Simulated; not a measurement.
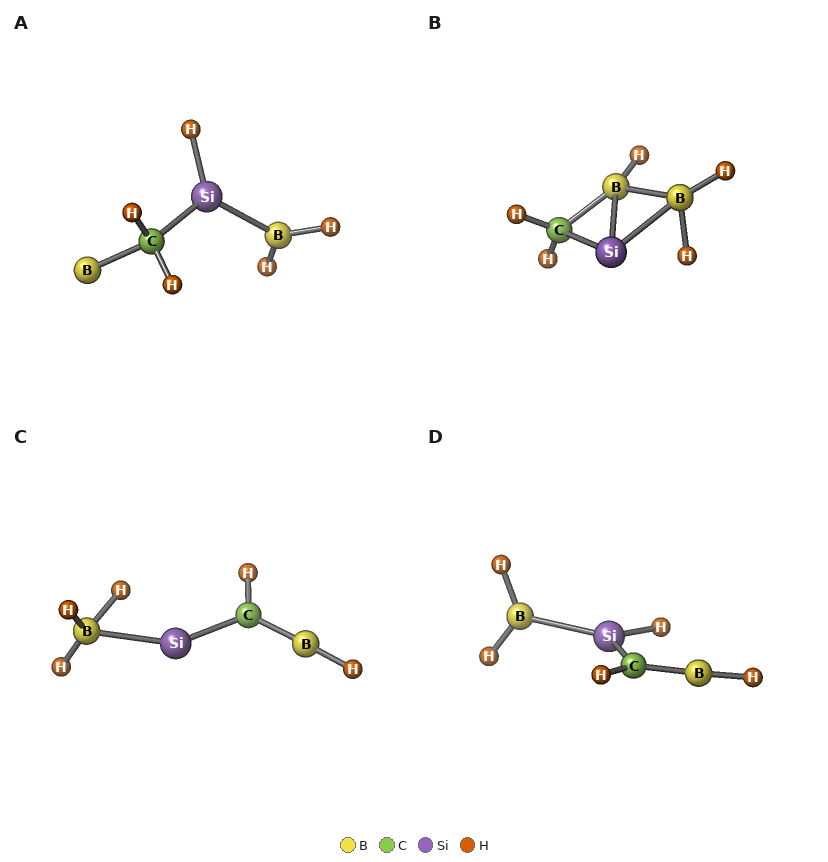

4 stationary structures of one formula. State: charge +1, singlet. Geometries: PBE0-D4/def2-TZVP. Electronic energies: RHF-CCSD(T) (frozen core)/def2-TZVPP, without zero-point energy. No frequency run is at hand to confirm each as a minimum. Each is one conformer, not always the lowest.

**Which is lowest in energy, and by how much?**

B is lowest; D lies 7.5 kcal/mol above it, C lies 20.6 kcal/mol above it, A lies 61.1 kcal/mol above it.

Run times: 4 timed runs behind this (CCSD(T)/def2-TZVPP; inputs of 9 atoms) took 54 to 76 s of wall time each, on 2 threads of Arm Neoverse V1. The hosts were shared, and the program was a development build.
